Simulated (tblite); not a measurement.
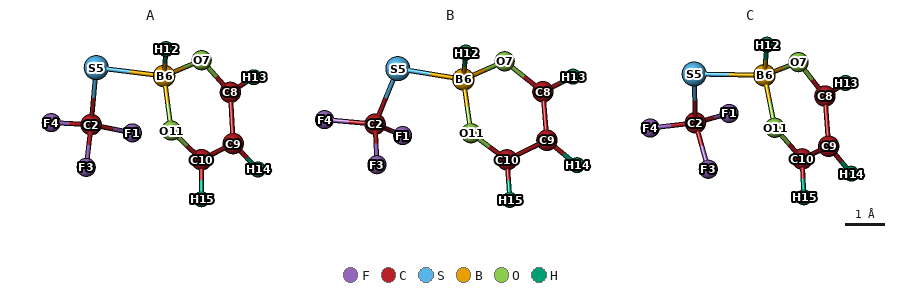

3 geometries from one relaxation of C$_{4}$H$_{4}$BF$_{3}$O$_{2}$S, in shuffled order. A ball-and-stick model, seen face on.

Theory: GFN2-xTB geometry optimisation, gas phase in tblite. 

Put them in the order of the run, from the start to the converged end.

Answer. B, A, C. They are steps 0, 63, 94, at +74.9 kJ/mol, +2.63 kJ/mol relative to the last. The largest moves after the best rigid fit, 0.92 Å, are those of F1 and F3. By element the largest moves are F 0.92 Å, H 0.86 Å, C 0.53 Å, O 0.47 Å, S 0.39 Å, B 0.27 Å. Some distances before and after: O7–C8 1.347 → 1.272 Å, C8–C9 1.321 → 1.389 Å, C9–C10 1.455 → 1.389 Å, C2–F4 1.387 → 1.327 Å. Among the angles between lasting bonds that change: C2–S5–B6 112.1° → 102.0°, O7–B6–H12 105.1° → 111.8°, O11–C10–H15 120.6° → 115.1°. Groups turn about S5–B6 by about 30°. After 94 geometry steps the energy has fallen by 74.9 kJ/mol. The run took 1.3 s on 1 thread of Arm Neoverse N1, with other jobs on the host.
